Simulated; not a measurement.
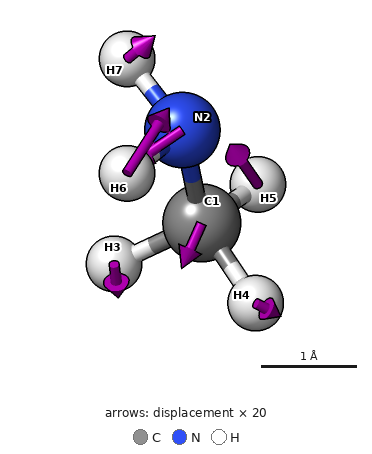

A relaxation of CH5N. The starting structure is drawn; purple arrows show the displacements, 20 times their true length. The two geometries are superimposed by the best rigid fit.

Style: ball-and-stick. Shown from a free direction.

Method: RKS PBE0-D4/def2-TZVP.

The input:
```yaml
crystal:
  periodic: [false, false, false]
  atoms:
    - {symbol: C, position_ang: [0.419043, -0.240369, 1.070859]}
    - {symbol: N, position_ang: [-0.722297, 0.239396, 0.327455]}
    - {symbol: H, position_ang: [1.369047, 0.290632, 0.871547]}
    - {symbol: H, position_ang: [0.598466, -1.289711, 0.811965]}
    - {symbol: H, position_ang: [0.248573, -0.205069, 2.158498]}
    - {symbol: H, position_ang: [-0.493700, 0.180278, -0.727586]}
    - {symbol: H, position_ang: [-0.845845, 1.228819, 0.517216]}
basis:
  gaussian: {orbitals: def2-TZVP}
hamiltonian: {xc: pbe0, dispersion: d4}
relax: {f_tol: 0.005, max_steps: 200}
```

Run as
```bash
dft run in.yaml --threads 4 --pin off --events-out ev --progress --plain --max-ram 9574MiB
```

> What happened in the run?

H6 moves most after the best rigid fit: 0.048 Å. Largest moves by element: H 0.048 Å, N 0.034 Å, C 0.027 Å. Some distances before and after: N2–H6 1.081 → 1.012 Å, C1–N2 1.444 → 1.453 Å, C1–H3 1.106 → 1.100 Å. Bond angles that change, for instance: N2–C1–H5 112.0° → 109.4°, C1–N2–H6 108.5° → 110.6°. Over 5 geometry steps the energy falls by 9.99 kJ/mol. Largest force component: 2.3 eV/Å at the start, 0.001 eV/Å at the end. The run took 5.5 s on 4 threads of Arm Neoverse N1, on a shared host.
